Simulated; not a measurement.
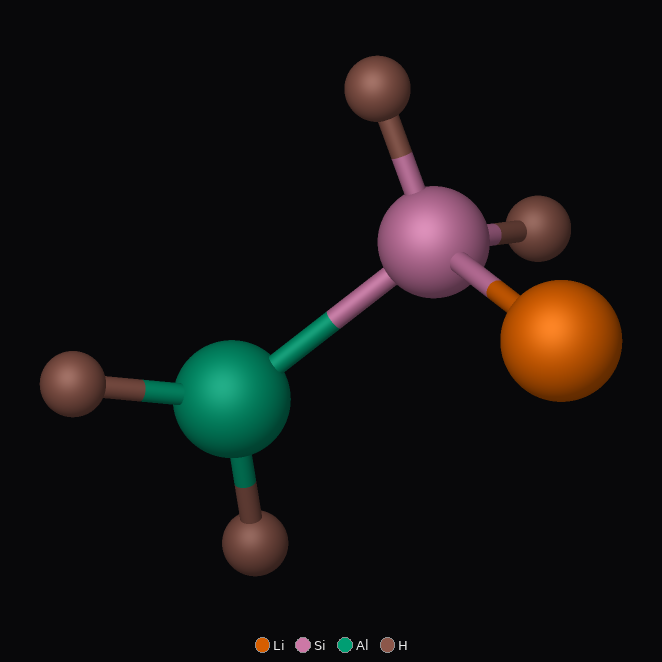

The computed structure is the end point of a PBE0-D4/def2-TZVP optimisation. No frequency run is at hand to confirm it as a minimum. Level of theory: RKS PBE0-D4/def2-TZVP.

Q: Estimate the dispersion correction.

A: −10.2 kJ/mol.

Q: Give the dipole moment at this level.

A: 7.28 D.

Cost: a run of the PBE0-D4/def2-TZVP relaxation behind this (7 atoms in its input) took 26 s of wall time on 2 threads of Arm Neoverse V1. The host was shared, and the program was a development build.
